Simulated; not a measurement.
# Sn2Sb3: one candidate structure, part 3 of 3

Aim: relax Sn2Sb3 from this start, Mg3P2 type (Pn-3m, No. 224), and see where it ends.

DFT PBE, scalar-relativistic, plane waves, PAW. The steps go on from the part before.

## Step 4: Relaxing cell and atoms

input.yaml

```yaml
crystal:
  lattice:
    - [7.1166715961, 0.0, 0.0]
    - [0.0, 7.1166715961, 0.0]
    - [0.0, 0.0, 7.1166715961]
  atoms:
    - { symbol: Sn, position: [0.25, 0.25, 0.25] }
    - { symbol: Sn, position: [0.25, 0.75, 0.75] }
    - { symbol: Sn, position: [0.75, 0.75, 0.25] }
    - { symbol: Sn, position: [0.75, 0.25, 0.75] }
    - { symbol: Sb, position: [0.0, 0.5, 0.5] }
    - { symbol: Sb, position: [0.0, 0.5, 0.0] }
    - { symbol: Sb, position: [0.5, 0.0, 0.5] }
    - { symbol: Sb, position: [0.0, 0.0, 0.5] }
    - { symbol: Sb, position: [0.5, 0.0, 0.0] }
    - { symbol: Sb, position: [0.5, 0.5, 0.0] }
basis:
  ecutwfc: 420
kpoints:
  mp_grid: { grid: [6, 6, 6] }
hamiltonian:
  xc: pbe
scf:
  occupations: { method: gaussian, width: 0.1 }
output:
  forces: true
  stress: true
  eigenvalues: true
  write_density: true
  write_potential: true
  elf: true
  volumetric_format: npy
relax:
  adjacent_minimum: "off"
  f_tol: 0.01
  max_steps: 80
  cell: { stress_tol: 0.05 }
```

The run is started by

```
dft run input.yaml --threads 1 --pin off --max-ram 2560MiB --backend cpu --events-out ev --progress --plain --runs-dir out
```

What it wrote:

```text
Warning: RAYON_NUM_THREADS=1 ignored (pool sized by the plan → 1); use --threads N
Engine: dft, aarch64-unknown-linux-gnu
Pseudopotentials: kind: paw
Pseudopotential: Sn, paw, valence charge 14, recommended cutoff 420 eV (normal), Sn.paw
Pseudopotential: Sb, paw, valence charge 15, recommended cutoff 420 eV (normal), Sb.paw
Functional definition: PBE
  parameter kappa = 0.804
  parameter beta = 0.06672455060314922
  exchange = pbe_x(kappa = kappa, mu = beta*pi^2/3)
  correlation = pbe_c(beta = beta)
Crystal: 10 atoms, lattice volume = 360.438 Å³
Basis set: ecut = 420 eV, 7075 PW (Γ), exchange–correlation on 96×96×96 points (8 copies of the dense FFT grid, shifted against one another)
Bands: 88, of which v1, the nominal top of the filled ones, is band 73 counted from 1 (72 counted from 0)
Symmetry: 48 space group operations
Space group: Pn-3m (ITA 224), of the structure as read, at distance tolerance 7.1e-5 Å
k-points: 20 of 216
Non-local potential: Sn, projectors of the file, l = 0: 2, l = 1: 2, l = 2: 2, l = 3: 2
Non-local potential: Sb, projectors of the file, l = 0: 2, l = 1: 2, l = 2: 2, l = 3: 2
PAW form: soft (Blöchl's): semilocal exchange-correlation on the pseudo side does not see the compensation charge
PAW one-centre angular grid: Sn, 590 points (default); XC on 64 Gauss nodes
PAW one-centre angular grid: Sb, 590 points (default); XC on 64 Gauss nodes
Initial density: superposition of atomic densities (neutral atoms: chi_scale 0, normalization atom), corrected by the library's trained network
Initial wavefunctions: pseudopotential atomic-orbital guess
Functional: x = pbe(κ = 0.804, μ = 0.2195149727645171), c = pbe(β = 0.06672455060314922)
SCF iter   1: F=—  HF=-63001.085730 eV  |F-HF|=—  |Δ(HF+E_count)|=         —  Δρ=2.71e-3  dr2=7.00e-2  ethr=1.77e-3  ⟨swp⟩=6.5  Hψ=6727  notcnv=0  defer=5
preconditioner: auto → LDOS  [metal: Δε(μ)=0.057 eV  Ē_g=7.175 eV  σ=0.100 eV  W_gap=0.31  n_scr=80 (ndim 8)  ℏωp=13.3 eV  f_vac=0.118  D(μ)=5.18/eV (n_scr^D=26)  β→1.0]
SCF iter   2: F=—  HF=-63001.062026 eV  |F-HF|=—  |Δ(HF+E_count)|=   2.37e-2  Δρ=1.11e-3  dr2=3.38e-3  ethr=4.79e-5  ⟨swp⟩=2.5  Hψ=3173  notcnv=0  defer=29
SCF iter   3: F=—  HF=-63001.061642 eV  |F-HF|=—  |Δ(HF+E_count)|=   3.83e-4  Δρ=3.98e-4  dr2=4.42e-4  ethr=2.32e-6  ⟨swp⟩=2.0  Hψ=3082  notcnv=0  defer=29
SCF iter   4: F=—  HF=-63001.061402 eV  |F-HF|=—  |Δ(HF+E_count)|=   2.40e-4  Δρ=5.23e-5  dr2=1.41e-5  ethr=3.03e-7  ⟨swp⟩=2.0  Hψ=3076  notcnv=0  defer=29
SCF iter   5: F=—  HF=-63001.061496 eV  |F-HF|=—  |Δ(HF+E_count)|=   9.34e-5  Δρ=1.53e-5  dr2=8.72e-7  ethr=9.65e-9  ⟨swp⟩=3.0  Hψ=2904  notcnv=0  defer=29
SCF iter   6: F=-63001.061496 eV  HF=-63001.061496 eV  |F-HF|=4.96e-8  |Δ(HF+E_count)|=   1.10e-7  Δρ=4.39e-6  dr2=6.90e-8  ethr=6.85e-11  ⟨swp⟩=16.1  Hψ=13968  notcnv=0
SCF 1 converged in 6 iterations: F = -63001.061496 eV  dr2 = 6.90e-8
relax step   1: F+E_penalty+E_count = -63001.06149570 eV  Δ(F+E_penalty+E_count) = +0.000e0 eV  max|allowed force component| = 1.475e-18 eV/Å  Δτ_max = 0.0000 Å  P = +0.062 GPa  Ω = 360.438 Å³  (6 SCF iters, dr2 threshold 1.00e-7 eV, accepted)
Crystal: 10 atoms, lattice volume = 361.293 Å³
Initial density: handed on by an earlier stage of this run
Initial wavefunctions: those handed on with the density
iter 1 solved again at ethr=3.35e-8 eV; its pass at ethr=3.10e-3 eV (dr2=4.89e-5 eV) is discarded
SCF iter   1: F=—  HF=-63001.061362 eV  |F-HF|=—  |Δ(HF+E_count)|=         —  Δρ=3.81e-5  dr2=9.77e-6  ethr=3.35e-8  ⟨swp⟩=3.0  Hψ=8348  notcnv=0
preconditioner: auto → LDOS  [metal: Δε(μ)=0.094 eV  Ē_g=7.152 eV  σ=0.100 eV  W_gap=0.49  n_scr=80 (ndim 8)  ℏωp=13.2 eV  f_vac=0.125  D(μ)=5.33/eV (n_scr^D=26)  β→1.0]
SCF iter   2: F=—  HF=-63001.061442 eV  |F-HF|=—  |Δ(HF+E_count)|=   7.94e-5  Δρ=9.55e-6  dr2=4.50e-7  ethr=6.69e-9  ⟨swp⟩=2.0  Hψ=2206  notcnv=0
SCF iter   3: F=—  HF=-63001.061442 eV  |F-HF|=—  |Δ(HF+E_count)|=   1.12e-7  Δρ=4.12e-6  dr2=7.06e-8  ethr=3.08e-10  ⟨swp⟩=2.0  Hψ=3227  notcnv=0
SCF iter   4: F=-63001.061442 eV  HF=-63001.061442 eV  |F-HF|=6.26e-9  |Δ(HF+E_count)|=   2.14e-8  Δρ=1.30e-6  dr2=6.69e-9  ethr=6.66e-12  ⟨swp⟩=8.1  Hψ=11321  notcnv=0
SCF 2 converged in 4 iterations: F = -63001.061442 eV  dr2 = 6.69e-9
relax step   2: F+E_penalty+E_count = -63001.06144176 eV  Δ(F+E_penalty+E_count) = +5.394e-5 eV  max|allowed force component| = 3.903e-18 eV/Å  Δτ_max = 0.0000 Å  P = -0.030 GPa  Ω = 361.293 Å³  energy of the carried Pulay correction = -1.385e-4 eV  (4 SCF iters, dr2 threshold 9.72e-9 eV, accepted)
Initial wavefunctions: pseudopotential atomic-orbital guess (no wavefunctions were taken with the density)
iter 1 solved again at ethr=5.01e-7 eV; its pass at ethr=3.10e-3 eV (dr2=7.31e-4 eV) is discarded
SCF iter   1: F=—  HF=-63001.061515 eV  |F-HF|=—  |Δ(HF+E_count)|=         —  Δρ=3.89e-6  dr2=2.31e-8  ethr=5.01e-7  ⟨swp⟩=3.0  Hψ=10543  notcnv=0
eigensolver tolerance schedule: the retry pair's looser diagonalisation over-reported the residual by 31679.28 of it (diagonalisation noise at an unbounded share of the residual, at the tolerance the schedule requests for it); recorded, not acted on — ethr = c·dr2/N_el stays at c = 1.0e-1
SCF iter   2: F=—  HF=-63001.061594 eV  |F-HF|=—  |Δ(HF+E_count)|=   7.86e-5  Δρ=3.57e-6  dr2=2.17e-8  ethr=1.58e-11  ⟨swp⟩=4.2  Hψ=5039  notcnv=0
SCF iter   3: F=—  HF=-63001.061594 eV  |F-HF|=—  |Δ(HF+E_count)|=   1.48e-8  Δρ=9.65e-7  dr2=2.89e-9  ethr=1.49e-11  ⟨swp⟩=3.0  Hψ=3540  notcnv=0
SCF iter   4: F=—  HF=-63001.061594 eV  |F-HF|=—  |Δ(HF+E_count)|=  7.79e-10  Δρ=5.56e-7  dr2=6.09e-10  ethr=1.98e-12  ⟨swp⟩=2.0  Hψ=1941  notcnv=0
SCF iter   5: F=-63001.061594 eV  HF=-63001.061594 eV  |F-HF|=4.37e-11  |Δ(HF+E_count)|=  2.98e-10  Δρ=1.59e-7  dr2=5.52e-11  ethr=1.00e-12  ⟨swp⟩=7.8  Hψ=9218  notcnv=0
SCF 3 converged in 5 iterations: F = -63001.061594 eV  dr2 = 5.52e-11
relax step   3: F+E_penalty+E_count = -63001.06159363 eV  Δ(F+E_penalty+E_count) = -1.519e-4 eV  max|allowed force component| = 4.886e-18 eV/Å  Δτ_max = 0.0000 Å  P = -0.031 GPa  Ω = 361.293 Å³  stress off target by 3.06e-2 GPa  SCF on the basis re-selected at this cell (its energy is not comparable with the rows above)  (5 SCF iters)
basis re-selected at this cell: Δ(F+E_penalty+E_count) = -1.519e-4 eV, ΔP = -0.000 GPa vs the last step (what re-selecting the basis moved, of the pressure what is left beyond the Pulay correction that the steps carried, after the strain that the cell walked since its last selection, with what the two solves' SCF thresholds leave and, on support functions, any second-order correction that the steps lacked; it is no measure of the basis error at this ecutwfc). This SCF's stress stands 3.06e-2 GPa from its target on what of the cell is left free (relax.cell.stress_tol is 5.00e-2 GPa) and its largest allowed force component is 4.89e-18 eV/Å (relax.f_tol is 1.00e-2 eV/Å): within both
SCF converged after 5 iterations
Free energy (F): -63001.061594 eV
Harris-Foulkes:  -63001.061594 eV  (|F-HF|=4.37e-11)
Internal energy: -63001.034965 eV  (E = F + TS)
E sigma→0 (E₀):  -63001.048279 eV
Entropy (-TS):   -0.026628 eV (-2.663 meV/atom)
Fermi energy:    7.512276 eV
--- Per-component energies (eV) ---
  E_band       = -1747.254068
  E_kinetic    = 1979.761317
  E_local      = -15922.148318  (includes V_loc(G=0)·N_el)
  E_nonlocal   = 2040.484022
  E_hartree    = 7743.965979
  E_xc         = -2356.794870
  E_vxc        = -955.450242  (∫ρ·V_xc dr)
  E_paw        = -43991.556496  (= ΣΔE_a)
  E_vpaw       = -4377.832331  (= ΣTr[D̂ρ^β])
  E_aug_tail   = -0.000011  (compensation charges beyond the density's cutoff)
  E_ewald      = -12494.746588
  E_smearing   = -0.026628  (= −TS)
  E_closure    = 0.000000  (closes the sum)
  Σ components = -63001.061594   (vs F -63001.061594, Δ=0.00e0)
--- Forces (eV/Å), atoms counted from 1 ---
  atom   1  Sn     0.00000000     0.00000000    -0.00000000
  atom   2  Sn    -0.00000000     0.00000000    -0.00000000
  atom   3  Sn     0.00000000     0.00000000    -0.00000000
  atom   4  Sn     0.00000000     0.00000000    -0.00000000
  atom   5  Sb     0.00000000     0.00000000     0.00000000
  atom   6  Sb     0.00000000    -0.00000000    -0.00000000
  atom   7  Sb     0.00000000    -0.00000000     0.00000000
  atom   8  Sb     0.00000000    -0.00000000    -0.00000000
  atom   9  Sb     0.00000000     0.00000000    -0.00000000
  atom  10  Sb     0.00000000    -0.00000000     0.00000000
  max |Σ_I F_I| component: 1.16e-18 eV/Å
--- Stress (GPa, compression-positive) ---
       -0.030616       0.000000       0.000000
        0.000000      -0.030616       0.000000
        0.000000       0.000000      -0.030616
  P = ⅓ Tr σ = -0.0306 GPa (-0.306 kbar)
--- Band table (eV; the first three rows and the last of 20) ---
  k-point 0: bands = ["-21.7006", "-21.6900", "-21.6900", "-21.6830", "-21.6830", "-21.6830", "-21.6820", "-21.6820", "-21.6820", "-21.6637", "-21.6637", "-21.6421", "-21.6421", "-21.6421", "-21.6421", "-21.6421", "-21.6421", "-21.6420", "-21.6420", "-21.6420", "-21.6419", "-21.6403", "-21.6403", "-21.6403", "-21.6330", "-21.6213", "-21.6213", "-21.6154", "-21.6154", "-21.6144", "-14.1616", "-14.1616", "-14.1585", "-14.1553", "-14.1553", "-14.1553", "-14.1519", "-14.1519", "-14.1519", "-14.1496", "-14.1496", "-14.1496", "-14.1334", "-14.1334", "-14.1334", "-14.1331", "-14.1331", "-14.1310", "-14.1310", "-14.1310", "-4.0269", "-2.5213", "-2.5213", "-0.8486", "-0.8486", "-0.5840", "-0.3712", "-0.3712", "-0.3712", "2.9925", "2.9925", "2.9925", "3.5580", "4.5414", "4.5414", "4.5414", "5.7231", "5.7231", "5.7231", "7.0424", "7.0424", "7.0424", "7.0887", "7.0887", "7.0887", "7.3740", "9.4823", "9.4823", "9.4823", "10.0424", "10.0424", "10.0424", "10.6204", "10.6857", "10.6857", "12.2307", "12.2307", "12.2307"]
  k-point 1: bands = ["-21.6994", "-21.6903", "-21.6878", "-21.6829", "-21.6828", "-21.6828", "-21.6821", "-21.6818", "-21.6818", "-21.6650", "-21.6625", "-21.6433", "-21.6424", "-21.6424", "-21.6421", "-21.6421", "-21.6421", "-21.6421", "-21.6419", "-21.6419", "-21.6419", "-21.6405", "-21.6405", "-21.6404", "-21.6325", "-21.6223", "-21.6212", "-21.6163", "-21.6154", "-21.6147", "-14.1610", "-14.1607", "-14.1582", "-14.1556", "-14.1551", "-14.1551", "-14.1524", "-14.1519", "-14.1519", "-14.1504", "-14.1498", "-14.1498", "-14.1334", "-14.1333", "-14.1333", "-14.1331", "-14.1330", "-14.1312", "-14.1311", "-14.1311", "-3.9604", "-2.6917", "-2.4472", "-1.0383", "-0.8542", "-0.7869", "-0.3626", "-0.3626", "0.0958", "2.9922", "2.9922", "3.1289", "3.3477", "4.4137", "4.4137", "4.9152", "5.7237", "5.7237", "5.7560", "6.7155", "6.8195", "6.8195", "7.0384", "7.6969", "7.6969", "7.9118", "8.4338", "9.3919", "9.3919", "9.5475", "10.1677", "10.1677", "10.3703", "10.8801", "11.3872", "11.6104", "11.6104", "11.9346"]
  k-point 2: bands = ["-21.6965", "-21.6915", "-21.6827", "-21.6824", "-21.6824", "-21.6823", "-21.6821", "-21.6814", "-21.6814", "-21.6688", "-21.6589", "-21.6474", "-21.6429", "-21.6429", "-21.6422", "-21.6422", "-21.6421", "-21.6421", "-21.6419", "-21.6419", "-21.6416", "-21.6408", "-21.6408", "-21.6407", "-21.6311", "-21.6252", "-21.6207", "-21.6181", "-21.6155", "-21.6152", "-14.1595", "-14.1585", "-14.1573", "-14.1564", "-14.1545", "-14.1545", "-14.1539", "-14.1525", "-14.1521", "-14.1521", "-14.1501", "-14.1501", "-14.1334", "-14.1333", "-14.1331", "-14.1331", "-14.1327", "-14.1317", "-14.1314", "-14.1314", "-3.7647", "-3.0658", "-2.2295", "-1.4531", "-0.8767", "-0.8692", "-0.3451", "-0.3451", "0.8243", "2.4025", "2.9811", "2.9811", "4.2549", "4.2714", "4.2714", "5.3963", "5.4671", "5.4671", "5.7667", "6.6066", "6.9262", "6.9604", "7.2776", "7.2776", "8.2949", "8.2949", "8.5715", "8.8459", "9.1806", "9.1806", "9.9040", "10.4297", "10.4297", "10.7415", "10.7415", "11.1630", "11.5584", "11.7268"]
  k-point 19: bands = ["-21.6824", "-21.6808", "-21.6808", "-21.6806", "-21.6806", "-21.6795", "-21.6718", "-21.6718", "-21.6718", "-21.6717", "-21.6717", "-21.6717", "-21.6435", "-21.6435", "-21.6435", "-21.6425", "-21.6425", "-21.6425", "-21.6423", "-21.6423", "-21.6423", "-21.6416", "-21.6416", "-21.6416", "-21.6235", "-21.6235", "-21.6235", "-21.6234", "-21.6234", "-21.6234", "-14.1590", "-14.1590", "-14.1590", "-14.1540", "-14.1540", "-14.1540", "-14.1539", "-14.1539", "-14.1536", "-14.1506", "-14.1506", "-14.1506", "-14.1339", "-14.1339", "-14.1339", "-14.1323", "-14.1323", "-14.1323", "-14.1305", "-14.1305", "-2.6914", "-2.6914", "-2.6914", "-2.1535", "-2.1535", "-2.1535", "-0.3530", "1.9115", "1.9115", "1.9115", "3.5822", "4.5410", "4.5410", "4.5410", "4.8431", "4.8431", "5.4314", "5.4314", "5.4314", "6.0904", "6.0904", "6.0904", "6.5693", "6.5693", "8.1125", "8.1125", "8.1125", "8.3008", "8.3008", "8.3008", "9.2456", "11.4673", "11.4673", "11.4673", "11.4844", "11.4849", "11.4849", "12.4717"]
--- Relaxed structure (2 steps of the walk, 2 accepted, 1 SCFs on fresh bases) ---
  F+E_penalty+E_count = -63001.06159363 eV   max|allowed force component| = 4.886e-18 eV/Å   (the final SCF, on the basis selected at the relaxed cell)
  cell:  # Å, volume = 361.2931 Å³
    - [7.12229382006845, -4.012354050806741e-35, 0.0]
    - [-4.012354050806741e-35, 7.12229382006845, 0.0]
    - [0.0, 0.0, 7.12229382006845]
  atoms:
    - { symbol: Sn, position: [0.25, 0.25, 0.25] }
    - { symbol: Sn, position: [0.25, 0.7500000000000001, 0.7500000000000001] }
    - { symbol: Sn, position: [0.7500000000000001, 0.7500000000000001, 0.25] }
    - { symbol: Sn, position: [0.7500000000000001, 0.25, 0.7500000000000001] }
    - { symbol: Sb, position: [-9.077122548887787e-36, 0.5, 0.5] }
    - { symbol: Sb, position: [-6.821936822456038e-36, 0.5, 6.765557179295245e-36] }
    - { symbol: Sb, position: [0.5, 4.355327434171313e-36, 0.5] }
    - { symbol: Sb, position: [-4.28485288022032e-36, 5.764818513191156e-36, 0.5] }
    - { symbol: Sb, position: [0.5, -8.597895582021044e-37, -9.020742905726993e-36] }
    - { symbol: Sb, position: [0.5, 0.5, -1.1275928632158746e-36] }
```

Wall time 3.5 min (1 thread of Arm Neoverse N1, shared host); peak memory 0.81 GiB.

Step by step:

```csv
step,E - E(step 1) (eV/cell),largest force component (eV/Å),pressure (GPa),volume (Å³)
1,0.0000,0.0000,0.06,360.44
2,0.0001,0.0000,-0.03,361.29
3,-0.0001,0.0000,-0.03,361.29
```

Step 1 is the start. Step 3 repeats the geometry before it on a plane-wave basis chosen anew for that cell, so its energy need not be comparable with the rows above.

|  | before | after | change |
| --- | --- | --- | --- |
| a (Å) | 7.117 | 7.122 | +0.1 % |
| b (Å) | 7.117 | 7.122 | +0.1 % |
| c (Å) | 7.117 | 7.122 | +0.1 % |
| volume (Å³/atom) | 36.04 | 36.13 | +0.2 % |
| shortest distance (Å) | 3.082 | 3.084 | +0.1 % |
| space group (0.01 Å) | Pn-3m | Pn-3m | same |

Forces and stress were held to the start's 48 operations: a distortion of lower symmetry was not tested.

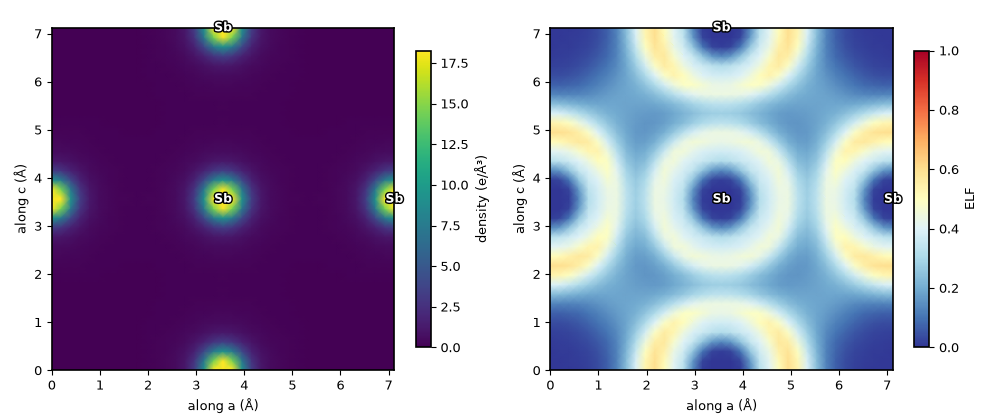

Density (left) and ELF (right) in a lattice plane of the grid's cell (edges 7.12 and 7.12 Å, at 0.000 of the third edge), which holds Sb. Only atoms in the plane are labelled; the density scale stops at 18.27 e/Å³. Both are smooth fields of the valence electrons: close to the nuclei they are not physical.

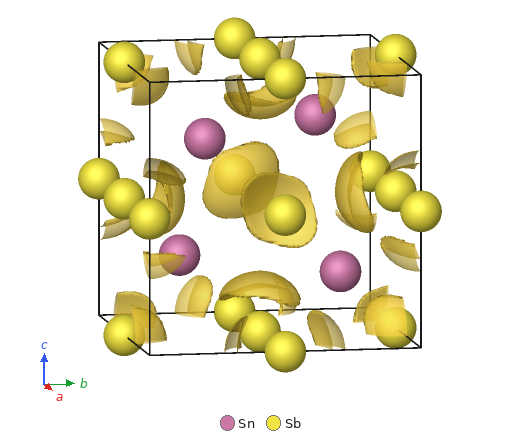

Surface of ELF = 0.54, drawn in one cell.

The highest ELF values outside the cores: 0.60 beside Sb, off the lines to its neighbours, 1.4 Å from Sb.

## Step 5: Results

The summary covers parts 1 to 3. Changes of volume or cell count from the first structure of part 1.

Formation energies count from the elements, computed with the same settings in runs not shown here.

| quantity | value |
| --- | --- |
| cell | a = 7.122 Å, b = 7.122 Å, c = 7.122 Å, α = 90.00°, β = 90.00°, γ = 90.00° |
| space group | Pn-3m (No. 224) |
| volume | 36.13 Å³/atom |
| gap on the mesh | none (metal) |
| formation energy from the elements | +0.273 eV/atom |

The space group stayed Pn-3m, and from the first guess the volume went from 30.98 to 36.13 Å³/atom. The formation energy of +0.27 eV/atom is positive, so the elements lie lower than this structure; another structure of the compound can lie lower. The runs treat Sb without spin-orbit coupling.
